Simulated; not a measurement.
A series of calculations on BN2H6F

Part 1: Relaxation

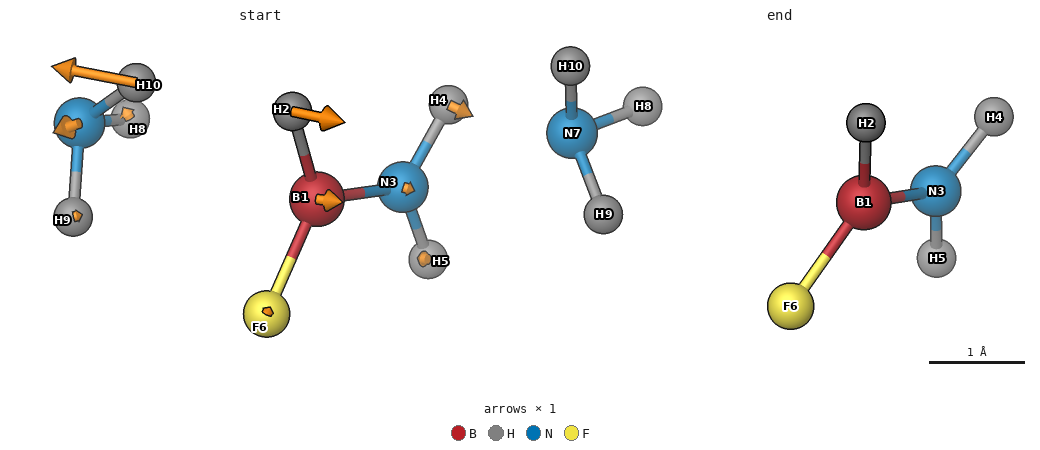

The structure of BN$_{2}$H$_{6}$F before (left) and after (right) a relaxation, at one scale. The orange arrows give the displacements, at their true length.

A ball-and-stick model, seen from a free direction.

The run was meant to prepare an end point of a later path (reaction) calculation, from a guessed geometry; whether the relaxed structure still is that end point isn't judged here.

Method: RKS B3LYP/6-31G*.

Input file:
```yaml
crystal:
  periodic: [false, false, false]
  atoms:
    - { symbol: B, position_ang: [0.086534, -0.085222, -0.188498] }
    - { symbol: H, position_ang: [-0.12855, -0.508576, 0.904842] }
    - { symbol: "N", position_ang: [1.358305, -0.171448, -0.764716] }
    - { symbol: H, position_ang: [2.126901, -0.616377, -0.28622] }
    - { symbol: H, position_ang: [1.580509, 0.150811, -1.697058] }
    - { symbol: F, position_ang: [-0.932939, 0.415682, -0.913301] }
    - { symbol: "N", position_ang: [-0.02849, 2.188104, 1.375474] }
    - { symbol: H, position_ang: [0.890276, 2.287211, 0.946283] }
    - { symbol: H, position_ang: [-0.708205, 2.304594, 0.625753] }
    - { symbol: H, position_ang: [-0.103841, 1.197922, 1.669741] }
basis:
  gaussian: { orbitals: "6-31G*" }
hamiltonian:
  xc: b3lyp
relax:
  f_tol: 0.03
  max_steps: 50
```

Run as
```bash
dft run input.yaml --threads 1 --pin off --max-ram 2048MiB --backend cpu --events-out ev --progress --plain --runs-dir out
```

### What changed between the two?

The largest move after the best rigid fit is that of H10, 0.94 Å. Largest moves by element: H 0.94 Å, N 0.36 Å, B 0.31 Å, F 0.10 Å. Some distances before and after: N7–H10 1.036 → 1.019 Å. Over 11 accepted moves (13 points after the start) the energy falls by 0.175 eV. Largest force component: 0.98 eV/Å at the start, 0.014 eV/Å at the end. The line search rejected the trial steps at points 2, 8 of the run, counted from 0. The forces were under the threshold at step 7 (counted from 0), but the run went on from there.

Part 2: Relaxation

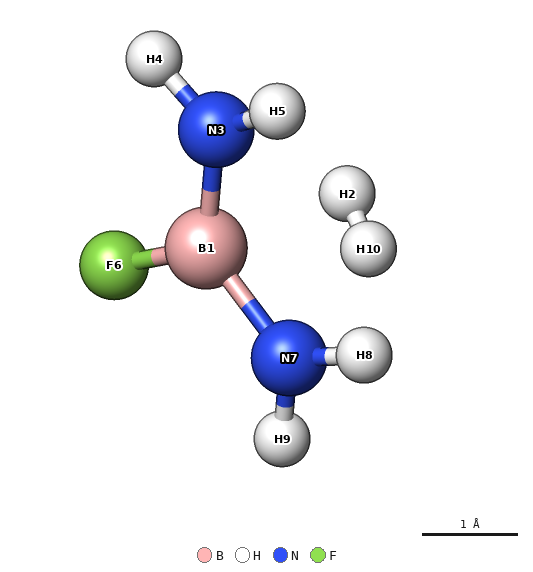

BN2H6F, before the relaxation. Style: ball-and-stick. Shown from a free direction.

The run was meant to prepare an end point of a later path (reaction) calculation, from a guessed geometry; whether the relaxed structure still is that end point isn't judged here.

Computed with RKS B3LYP/6-31G*.

The input:
```yaml
crystal:
  periodic: [false, false, false]
  atoms:
    - { symbol: B, position_ang: [0.150985, 0.630192, -0.360001] }
    - { symbol: H, position_ang: [-0.029511, -0.31096, 1.846841] }
    - { symbol: "N", position_ang: [1.384256, 0.015524, -0.659882] }
    - { symbol: H, position_ang: [1.426159, -0.873247, -1.135911] }
    - { symbol: H, position_ang: [2.283013, 0.45444, -0.532327] }
    - { symbol: F, position_ang: [-0.995376, -0.004652, -0.673496] }
    - { symbol: "N", position_ang: [0.034377, 1.978442, 0.24657] }
    - { symbol: H, position_ang: [0.817525, 2.527405, 0.570061] }
    - { symbol: H, position_ang: [-0.86817, 2.350884, 0.498257] }
    - { symbol: H, position_ang: [-0.062758, 0.394672, 1.872187] }
basis:
  gaussian: { orbitals: "6-31G*" }
hamiltonian:
  xc: b3lyp
relax:
  f_tol: 0.03
  max_steps: 50
output:
  orbitals: {}
```

Command:
```bash
dft run input.yaml --threads 1 --pin off --max-ram 2048MiB --backend cpu --events-out ev --progress --plain --runs-dir out
```

### Where does the relaxation end?

The atom that moves furthest after the best rigid fit is H2 (1.57 Å). By element the largest moves are H 1.57 Å, F 0.77 Å, N 0.44 Å, B 0.40 Å. Near-neighbour distances that change, for instance: B1–N7 1.483 → 1.420 Å, H2–H10 0.707 → 0.745 Å, B1–F6 1.347 → 1.354 Å, B1–N3 1.410 → 1.416 Å. Over 17 accepted moves (18 points after the start) the energy falls by 8.31 kcal/mol. Largest force component: 2.1 eV/Å at the start, 0.03 eV/Å at the end. The line search rejected the trial step at point 6 of the run, counted from 0. The forces were under the threshold at step 13 (counted from 0), but the run went on from there. Cost: 39 s on 1 thread of Arm Neoverse V2, on a shared host, peak memory 0.15 GiB.

The structure at the end:

```xyz
10

B     0.2033    0.6764   -0.7534
H    -0.2012    0.1257    3.3471
N     1.4558    0.1021   -1.0802
H     1.5245   -0.6600   -1.7371
H     2.3238    0.3312   -0.6220
F    -0.8946    0.2169   -1.3993
N     0.0215    1.6968    0.2172
H     0.7755    2.1657    0.6946
H    -0.8813    2.1244    0.3570
H    -0.1868    0.3836    2.6485
```

The end point in the same view:

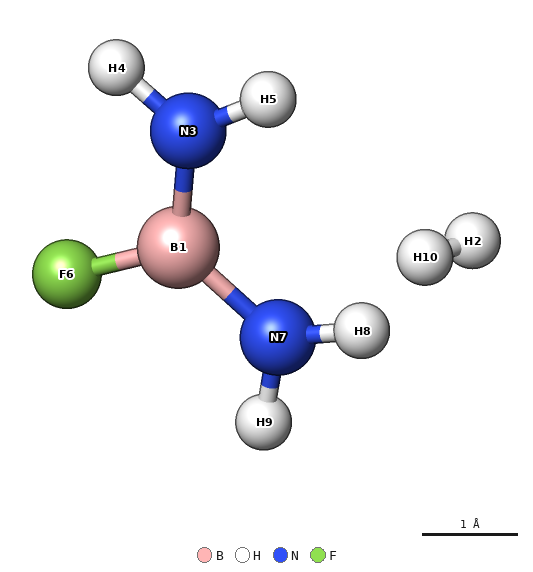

Limits of the set-up: the start holds two separate molecules, 2.3 Å apart at their closest, whose relative position is a soft coordinate and is computed without a dispersion correction.

Part 3: Path

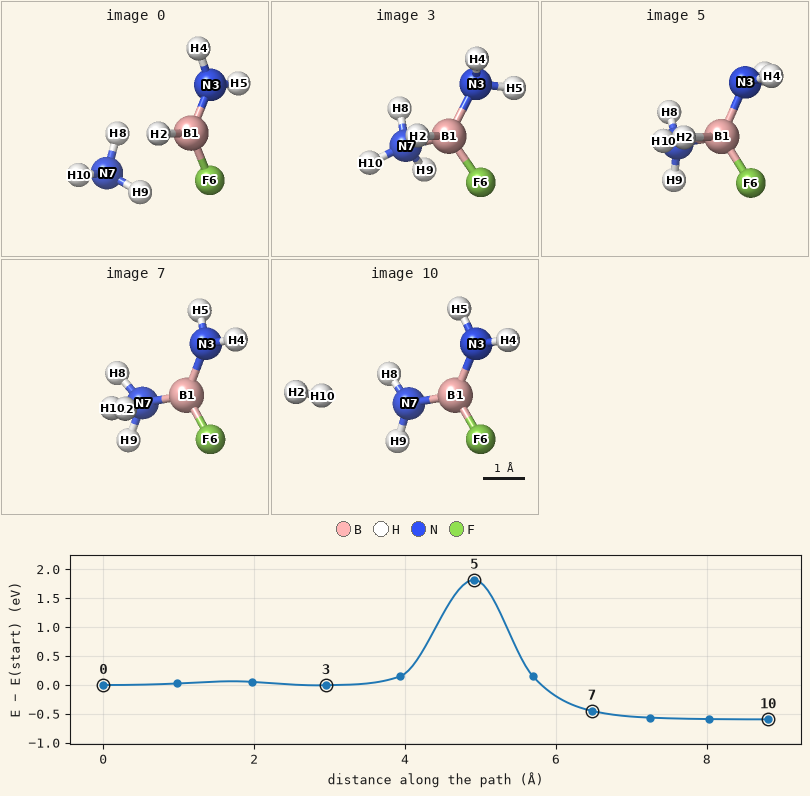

NEB run on BN2H6F, made up at the start of BNH$_{3}$F and NH3. Images are numbered from 0 (start) to 10 (end). The picture is a ball-and-stick view, seen from a free direction.

The calculation used RKS B3LYP/6-31G* in the program. Settings: 9 movable images; climbing image; force threshold 0.05 eV/Å; iteration limit 60; starting path through a guess of the saddle point.

Question: Describe the mechanism and the energy profile.

Answer: The energy climbs by 1.82 eV to image 5 and then falls by 2.41 eV, so the end point sits at −0.59 eV. The path has more than one stage, and so few images may leave a stage unresolved. Breaking: B1–H2 (1.19 → 1.43 at the top → 4.16 Å), N7–H10 (1.02 → 1.35 at the top → 2.77 Å). Forming: B1–N7 (3.37 → 1.57 at the top → 1.42 Å), H2–H10 (3.42 → 1.02 at the top → 0.74 Å). The band converged in 22 iterations. The largest component of the band force went from 26 to 0.03 eV/Å. The climbing image converged on the top of the path. Its vibrational analysis gives one imaginary mode (1530i cm⁻¹), as a transition state must have.

Limits of the set-up: the start holds two separate molecules, 2.4 Å apart at their closest, whose relative position is a soft coordinate and is computed without a dispersion correction.

Cost: 6.5 min on 1 thread of Arm Neoverse V2 (shared host), peak memory 0.14 GiB.
